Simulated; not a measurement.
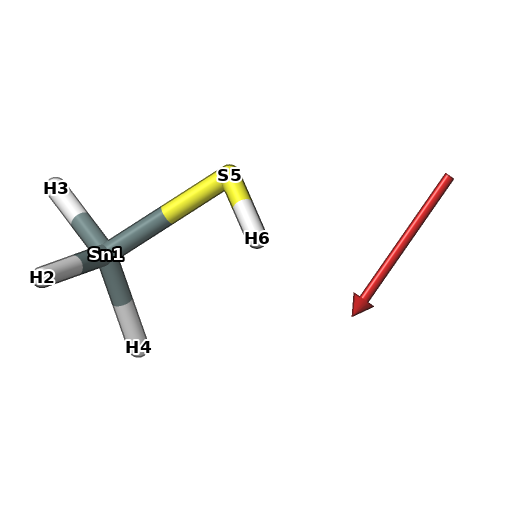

The arrow beside the molecule shows the direction of the dipole moment, from the negative to the positive end (its length means nothing). Computed geometry: PBE0-D4/def2-TZVP optimisation. Method: RKS PBE0-D4/def2-TZVP, core potentials on Sn.

> Estimate the dipole moment.

1.53 D; it points from the side of S5 to the side of H2, H4 (the outermost atoms at the two ends).

Time and hardware: the PBE0-D4/def2-TZVP vibrational analysis behind this (6 atoms in its input) needed 47 s (wall time) on 4 threads of Intel Xeon at 2.5 GHz. The host was shared, so the time is rough. The program was a development build.
